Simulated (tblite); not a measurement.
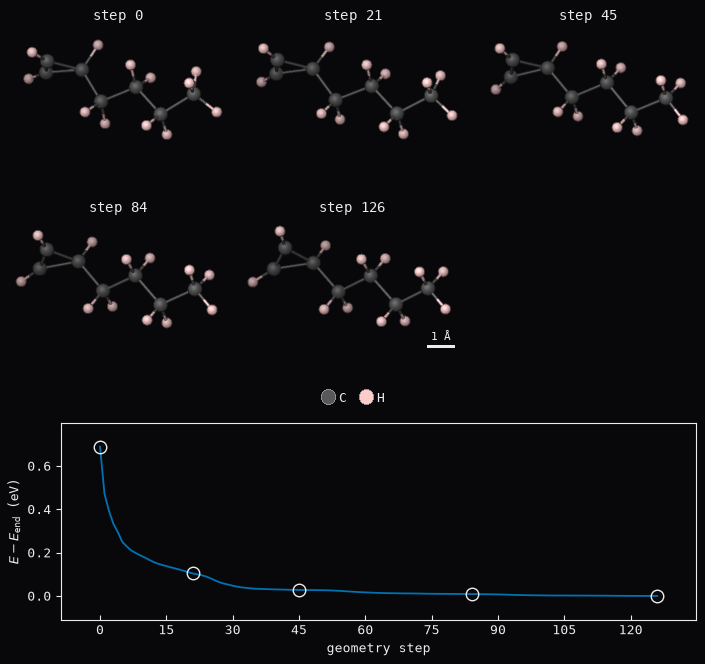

Frames of a relaxation of C$_{7}$H$_{12}$, marked on the history of the run. The picture is a ball-and-stick view, seen at a tilt.

Level of theory: tblite, GFN2-xTB geometry optimisation, gas phase. 

Question: Describe the path.

Answer: After 126 geometry steps the energy has fallen by 0.689 eV. The largest move after the best rigid fit is that of an H atom, 0.92 Å. Largest moves by element: H 0.92 Å, C 0.48 Å. Among the contacts that change: C–H 1.138 → 1.093 Å, C–H 1.099 → 1.062 Å, C–C 1.333 → 1.299 Å, C–C 1.501 → 1.526 Å. Bond angles that change, for instance: C–C–H 111.5° → 118.5°, C–C–C 104.9° → 111.5°, C–C–C 114.7° → 120.7°. Groups turn about C–C by about 40°, C–C by about 30°. From step 0 to 21: an H atom moves most (0.39 Å), energy −0.585 eV. From step 21 to 45: an H atom moves most (0.34 Å), energy −0.076 eV. From step 45 to 84: an H atom moves most (0.35 Å), energy −0.019 eV. From step 84 to 126: an H atom moves most (0.30 Å), energy −0.009 eV.

| step | E − E(0), eV |
| --- | --- |
| 0 | 0.0000 |
| 1 | -0.2172 |
| 2 | -0.2950 |
| 3 | -0.3555 |
| 4 | -0.3937 |
| 5 | -0.4384 |
| 6 | -0.4602 |
| 7 | -0.4784 |
| 8 | -0.4904 |
| 9 | -0.5009 |
| 10 | -0.5106 |
| 16 | -0.5570 |
| 22 | -0.5895 |
| 28 | -0.6321 |
| 34 | -0.6540 |
| 41 | -0.6598 |
| 47 | -0.6619 |
| 53 | -0.6645 |
| 59 | -0.6718 |
| 65 | -0.6764 |
| 71 | -0.6779 |
| 77 | -0.6795 |
| 83 | -0.6804 |
| 89 | -0.6818 |
| 95 | -0.6852 |
| 102 | -0.6871 |
| 108 | -0.6875 |
| 114 | -0.6880 |
| 120 | -0.6890 |
| 126 | -0.6893 |

The GFN2-xTB geometry optimisation behind this (19 atoms in its input) needed 1.1 s of wall time on one thread of Arm Neoverse N1, with a peak memory of 0.18 GiB. The host was shared, so the time is rough.
